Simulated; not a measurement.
# Layer-resolved density of states of S/Li(100)

The density of states of S/Li(100), projected onto the atoms of each layer (RPBE, 5 × 5 k-points in the plane). Symbols along the top name the layers, the dashed line is the Fermi level. The brightest or darkest 1 % of values share one colour.

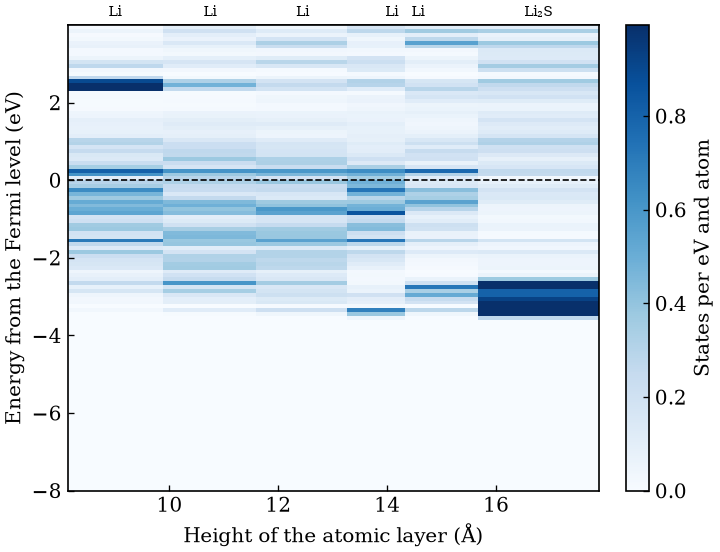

The filled Li₂S states in this window gather around −3.1 eV: 91 % of them lie within 0.75 eV of it. Within 1 eV of the Fermi level the Li layers at 9.0 and 14.1 Å have the most states, 0.37 per eV and atom, and the Li₂S layer at 16.8 Å the fewest, 0.14. There is one S atom to 24.4 Å² of surface. S sits on the upper face alone, in hollows; whether it would rather sit elsewhere isn't told here. The lower face is bare.

Unless a measurement is named, the values are calculated.

The run (relaxation of atoms and DOS, RPBE, Li10S, 22 atoms, k-mesh 5×5×1, cutoff 420 eV) took 3.6 min on 4 threads of Arm Neoverse V2, shared host.
